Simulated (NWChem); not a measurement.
# C3H6N+ (SMILES CC#[N+]C) at 5 levels

We compute a comparison of 5 runs (HF/STO-3G, HF/3-21G, B3LYP/6-31G*, TPSS/6-311G**) of C3H6N+. 

The results are computed with NWChem 7.3.0.

**1. The system as given**

C3H6N+: 10 atoms, total charge +1, spin state singlet. As SMILES, `CC#[N+]C`. The shape is that of a GFN2-xTB optimisation.

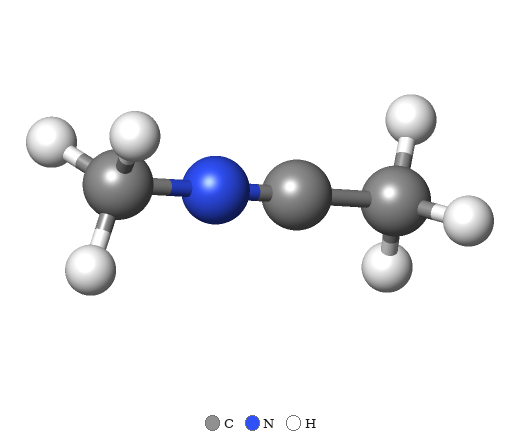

The structure, seen from a chosen angle (carbon grey, nitrogen blue, hydrogen white).

**2. Energy and gradient at HF/STO-3G (run 1)**

File run.py:

```python
from ase import Atoms
from ase.calculators.nwchem import NWChem

mol = Atoms(['C', 'C', 'N', 'C', 'H', 'H', 'H', 'H', 'H', 'H'], positions=[
    [-1.008160, 1.286860, -1.085310],
    [-0.287050, 0.369890, -0.309760],
    [0.304250, -0.383890, 0.326100],
    [1.009190, -1.288210, 1.086560],
    [-1.698200, 0.756270, -1.747040],
    [-1.582250, 1.955880, -0.438830],
    [-0.323740, 1.884100, -1.693690],
    [1.347370, -2.110460, 0.452290],
    [1.873880, -0.792050, 1.532500],
    [0.364690, -1.678390, 1.877170],
])

calc = NWChem(
    label='c3h6n',
    theory='scf',
    memory='2200 mb',
    basis='STO-3G',
    basispar='spherical bse',
    charge=1,
    scf={'nopen': '0', 'rhf': None, 'thresh': '1e-08', 'maxiter': '80'},
)
mol.calc = calc

forces = mol.get_forces()
e = mol.get_potential_energy()
print(f"E = {e:.6f} eV")
print("forces (eV/A):")
for s, f in zip(mol.symbols, forces):
    print(f"{s:2s} {f[0]:10.5f} {f[1]:10.5f} {f[2]:10.5f}")
print("dipole (e A):", mol.get_dipole_moment().round(4))
```

On the command line:

```
$ export ASE_NWCHEM_COMMAND="nwchem PREFIX.nwi > PREFIX.nwo"
$ python run.py
```

What it wrote:

```text
E = -4604.642746 eV
forces (eV/A):
C    -2.19762    2.78718   -2.36824
C     2.23357   -2.83860    2.40033
N    -2.65230    3.38779   -2.85326
C     2.49253   -3.18529    2.68233
H     0.00036   -0.05224    0.00339
H     0.00206   -0.00509    0.05991
H     0.05728   -0.00936    0.00432
H     0.04587   -0.12202   -0.11051
H     0.13149    0.09050    0.06279
H    -0.11328   -0.05286    0.11894
dipole (e A): [-0.0389  0.0502 -0.0419]
```

The calculator wrote c3h6n.nwi:

```
title "c3h6n"

permanent_dir c3h6n

scratch_dir c3h6n

start c3h6n

geometry units angstrom nocenter noautosym noautoz
  C  -1.0081599999999999e+00 1.2868599999999999e+00 -1.0853100000000000e+00
  C  -2.8705000000000003e-01 3.6989000000000000e-01 -3.0975999999999998e-01
  N  3.0425000000000002e-01 -3.8389000000000001e-01 3.2610000000000000e-01
  C  1.0091900000000000e+00 -1.2882100000000001e+00 1.0865600000000000e+00
  H  -1.6981999999999999e+00 7.5627000000000000e-01 -1.7470399999999999e+00
  H  -1.5822499999999999e+00 1.9558800000000001e+00 -4.3883000000000000e-01
  H  -3.2374000000000003e-01 1.8841000000000001e+00 -1.6936899999999999e+00
  H  1.3473700000000000e+00 -2.1104599999999998e+00 4.5229000000000003e-01
  H  1.8738800000000000e+00 -7.9205000000000003e-01 1.5325000000000000e+00
  H  3.6469000000000001e-01 -1.6783900000000000e+00 1.8771700000000000e+00
end

charge 1

memory 2200 mb

basis spherical bse noprint
   * library STO-3G
end

scf
  nopen 0
  rhf
  thresh 1e-08
  maxiter 80
end

task scf gradient
```

c3h6n.nwo:

```text
Northwest Computational Chemistry Package (NWChem) 7.3.0
             --------------------------------------------------------

           Job information
           ---------------

    nwchem branch   = 7.3.0
    use scalapack   = T
    input           = c3h6n.nwi
    prefix          = c3h6n.
    data base       = c3h6n/c3h6n.db
    status          = startup
    nproc           =        1

           Memory information
           ------------------

    heap     =     72089596 doubles =      550.0 Mbytes
    stack    =     72089601 doubles =      550.0 Mbytes
    global   =    144179200 doubles =     1100.0 Mbytes (distinct from heap & stack)
    total    =    288358397 doubles =     2200.0 Mbytes
    verify   = yes
    hardfail = no

[... 127 lines left out ...]
 Total energy =    -165.634112
[... 1 line left out ...]
 2-e energy   =     158.603050
[... 8 lines left out ...]
 Convergence threshold     :          1.000E-08
[... 13 lines left out ...]
       Final RHF  results
[... 3 lines left out ...]
      One-electron energy =   -440.390164728794
[... 1 line left out ...]
 Nuclear repulsion energy =    111.526171459566
[... 33 lines left out ...]
                       ROHF Final Molecular Orbital Analysis
[... 203 lines left out ...]
                         RHF ENERGY GRADIENTS

    atom               coordinates                        gradient
                 x          y          z           x          y          z
   1 C      -1.905146   2.431813  -2.050939    0.042737  -0.054202   0.046055
   2 C      -0.542446   0.698991  -0.585362   -0.043436   0.055202  -0.046679
   3 N       0.574949  -0.725447   0.616240    0.051579  -0.065882   0.055487
[... 6 lines of this table left out ...]
  10 H       0.689164  -3.171697   3.547337    0.002203   0.001028  -0.002313

                 ----------------------------------------
                 |  Time  |  1-e(secs)   |  2-e(secs)   |
                 ----------------------------------------
                 |  CPU   |       0.00   |       0.08   |
                 ----------------------------------------
                 |  WALL  |       0.00   |       0.08   |
                 ----------------------------------------

 Task  times  cpu:        0.8s     wall:        0.8s
 Total times  cpu:        0.9s     wall:        0.9s
```

Wall time 1.6 s (1 thread of AMD EPYC 9R45 (Zen 5), shared host); peak memory 0.099 GiB.

**3. Energy and gradient at HF/3-21G (run 2)**

File c3h6n.xyz:

```xyz
10
C3H6N hf
C     -1.008160     1.286860    -1.085310
C     -0.287050     0.369890    -0.309760
N      0.304250    -0.383890     0.326100
C      1.009190    -1.288210     1.086560
H     -1.698200     0.756270    -1.747040
H     -1.582250     1.955880    -0.438830
H     -0.323740     1.884100    -1.693690
H      1.347370    -2.110460     0.452290
H      1.873880    -0.792050     1.532500
H      0.364690    -1.678390     1.877170
```

File run.py:

```python
from ase.io import read
from ase.calculators.nwchem import NWChem

molecule = read('c3h6n.xyz')

calc = NWChem(
    label='c3h6n',
    theory='scf',
    memory='2200 mb',
    basis='3-21G',
    basispar='spherical bse',
    charge=1,
    scf={'nopen': '0', 'rhf': None, 'thresh': '1e-08', 'maxiter': '80', 'print': 'low'},
)
molecule.calc = calc

forces = molecule.get_forces()
print(f"energy = {molecule.get_potential_energy():.6f} eV")
print("forces (eV/A):")
for s, f in zip(molecule.symbols, forces):
    print(f"{s:2s} {f[0]:10.5f} {f[1]:10.5f} {f[2]:10.5f}")
```

On the command line:

```
$ export ASE_NWCHEM_COMMAND="nwchem PREFIX.nwi > PREFIX.nwo"
$ python run.py
```

What it wrote:

```text
energy = -4635.152266 eV
forces (eV/A):
C    -1.07837    1.36700   -1.16306
C     2.60103   -3.31240    2.79443
N    -3.14482    4.01015   -3.37956
C     1.69893   -2.16867    1.82713
H     0.14650    0.18389    0.13647
H     0.11503   -0.13046   -0.20080
H    -0.20975   -0.11277    0.12249
H    -0.09935    0.27197    0.26595
H    -0.29542   -0.21926   -0.13761
H     0.26621    0.11056   -0.26544
```

The calculator wrote c3h6n.nwi:

```
title "c3h6n"

permanent_dir c3h6n

scratch_dir c3h6n

start c3h6n

geometry units angstrom nocenter noautosym noautoz
  C  -1.0081599999999999e+00 1.2868599999999999e+00 -1.0853100000000000e+00
  C  -2.8705000000000003e-01 3.6989000000000000e-01 -3.0975999999999998e-01
  N  3.0425000000000002e-01 -3.8389000000000001e-01 3.2610000000000000e-01
  C  1.0091900000000000e+00 -1.2882100000000001e+00 1.0865600000000000e+00
  H  -1.6981999999999999e+00 7.5627000000000000e-01 -1.7470399999999999e+00
  H  -1.5822499999999999e+00 1.9558800000000001e+00 -4.3883000000000000e-01
  H  -3.2374000000000003e-01 1.8841000000000001e+00 -1.6936899999999999e+00
  H  1.3473700000000000e+00 -2.1104599999999998e+00 4.5229000000000003e-01
  H  1.8738800000000000e+00 -7.9205000000000003e-01 1.5325000000000000e+00
  H  3.6469000000000001e-01 -1.6783900000000000e+00 1.8771700000000000e+00
end

charge 1

memory 2200 mb

basis spherical bse noprint
   * library 3-21G
end

scf
  nopen 0
  rhf
  thresh 1e-08
  maxiter 80
  print low
end

task scf gradient
```

c3h6n.nwo:

```text
Northwest Computational Chemistry Package (NWChem) 7.3.0
             --------------------------------------------------------

           Job information
           ---------------

    nwchem branch   = 7.3.0
    use scalapack   = T
    input           = c3h6n.nwi
    prefix          = c3h6n.
    data base       = c3h6n/c3h6n.db
    status          = startup
    nproc           =        1

           Memory information
           ------------------

    heap     =     72089596 doubles =      550.0 Mbytes
    stack    =     72089601 doubles =      550.0 Mbytes
    global   =    144179200 doubles =     1100.0 Mbytes (distinct from heap & stack)
    total    =    288358397 doubles =     2200.0 Mbytes
    verify   = yes
    hardfail = no

[... 37 lines left out ...]
            Nuclear Dipole moment (a.u.)
[... 73 lines left out ...]
       Final RHF  results
       ------------------

         Total SCF energy =   -170.338705326318
      One-electron energy =   -441.852127573596
      Two-electron energy =    159.987250787712
 Nuclear repulsion energy =    111.526171459566

        Time for solution =      0.9s

                              NWChem Gradients Module
                              -----------------------

                         RHF ENERGY GRADIENTS

    atom               coordinates                        gradient
                 x          y          z           x          y          z
   1 C      -1.905146   2.431813  -2.050939    0.020971  -0.026584   0.022618
   2 C      -0.542446   0.698991  -0.585362   -0.050582   0.064416  -0.054343
   3 N       0.574949  -0.725447   0.616240    0.061157  -0.077985   0.065722
[... 6 lines of this table left out ...]
  10 H       0.689164  -3.171697   3.547337   -0.005177  -0.002150   0.005162

 Task  times  cpu:        1.0s     wall:        1.0s
 Total times  cpu:        1.0s     wall:        1.0s
```

Run time: 1.8 s. Hardware: 1 thread of AMD EPYC 9R45 (Zen 5), shared host; peak memory 0.1 GiB.

Runs 3 to 4 aren't shown in full; the table further down has their settings and results.

**4. Energy and gradient at TPSS/6-311G(d,p) (run 5)**

File run.nw:

```
start run
memory stack 880 mb heap 220 mb global 1100 mb
charge 1
geometry noautosym nocenter noautoz
  C       -1.008160       1.286860      -1.085310
  C       -0.287050       0.369890      -0.309760
  N        0.304250      -0.383890       0.326100
  C        1.009190      -1.288210       1.086560
  H       -1.698200       0.756270      -1.747040
  H       -1.582250       1.955880      -0.438830
  H       -0.323740       1.884100      -1.693690
  H        1.347370      -2.110460       0.452290
  H        1.873880      -0.792050       1.532500
  H        0.364690      -1.678390       1.877170
end
basis spherical bse
  C library 6-311G**
  N library 6-311G**
  H library 6-311G**
end
dft
  xc xtpss03 ctpss03
  grid fine
  convergence energy 1e-08
  maxiter 100
  mulliken
end
task dft gradient
```

On the command line:

```
$ nwchem run.nw > run.out
```

What it wrote:

```text
[...]
          Wavefunction type:  closed shell.
          No. of atoms     :    10
          No. of electrons :    30
[...]
          Charge           :     1
          Spin multiplicity:     1
[...]
          AO basis - number of functions:   108
[...]
              XC Information
              --------------
                  TPSS metaGGA Exchange Functional  1.000
             TPSS03 metaGGA Correlation Functional  1.000
[...]
 d= 0,ls=0.0,diis     1   -172.3927472810 -2.84D+02  8.78D-03  7.60D-01     1.6
[...]
 d= 0,ls=0.0,diis    11   -172.4732428323 -2.54D-09  8.29D-08  2.11D-10    14.5
         Total DFT energy =     -172.473242832315
      One electron energy =     -444.269826280985
           Coulomb energy =      185.490433848560
    Exchange-Corr. energy =      -25.220021859457
 Nuclear repulsion energy =      111.526171459567
[...]
  wavefunction    = closed shell
                         DFT ENERGY GRADIENTS
    atom               coordinates                        gradient
                 x          y          z           x          y          z
   1 C      -1.905146   2.431813  -2.050939    0.013908  -0.017612   0.015025
   2 C      -0.542446   0.698991  -0.585362   -0.011883   0.015097  -0.012762
   3 N       0.574949  -0.725447   0.616240    0.017195  -0.021903   0.018461
   4 C       1.907093  -2.434364   2.053301   -0.019632   0.025027  -0.021095
   5 H      -3.209133   1.429143  -3.301427    0.001797   0.001641   0.001709
   6 H      -2.990019   3.696077  -0.829268    0.001508  -0.001743  -0.002049
   7 H      -0.611780   3.560433  -3.200610   -0.002116  -0.001522   0.001572
   8 H       2.546160  -3.988191   0.854704   -0.000555   0.001470   0.001331
   9 H       3.541120  -1.496757   2.896005   -0.001587  -0.001090  -0.000755
  10 H       0.689164  -3.171697   3.547337    0.001366   0.000635  -0.001437
[...]
```

Wall time 19 s (1 thread of AMD EPYC 9R45 (Zen 5), shared host); peak memory 0.12 GiB.

**5. All runs side by side**

```
run                               level  iteration cap  module  energy (Eh)  HOMO energy (eV)  LUMO energy (eV)  HOMO–LUMO gap (eV)  wall time
  1                           HF/STO-3G             80     scf  -169.217501            -18.66              0.19               18.85      1.6 s
  2                            HF/3-21G             80     scf  -170.338705                 –                 –                   –      1.8 s
  3  B3LYP/6-31G* (spherical functions)            100     dft  -172.395705                 –                 –                   –       16 s
  4  B3LYP/6-31G* (Cartesian functions)            100     dft  -172.399247            -15.27             -6.17                9.10       17 s
  5                       TPSS/6-311G**            100     dft  -172.473243            -14.27             -6.90                7.37       19 s
```

**6. Outcome**

| quantity | value |
| --- | --- |
| run 5: total energy | -172.47324 Eh |
| run 5: HOMO energy | -14.27 eV |
| run 5: LUMO energy | -6.90 eV |
| run 5: HOMO–LUMO gap | 7.37 eV |
| run 5: largest force on an atom | 1.963 eV/Å |

In words: Over runs 1, 4, 5 the HOMO–LUMO gap runs from 7.37 eV (TPSS/6-311G**) to 18.85 eV (HF/STO-3G). The two ends differ in method and basis. Totals of different functionals can't be ranked against each other. In run 1 the basis is minimal, so the values are rough. All runs together took 55 s, the longest 19 s.
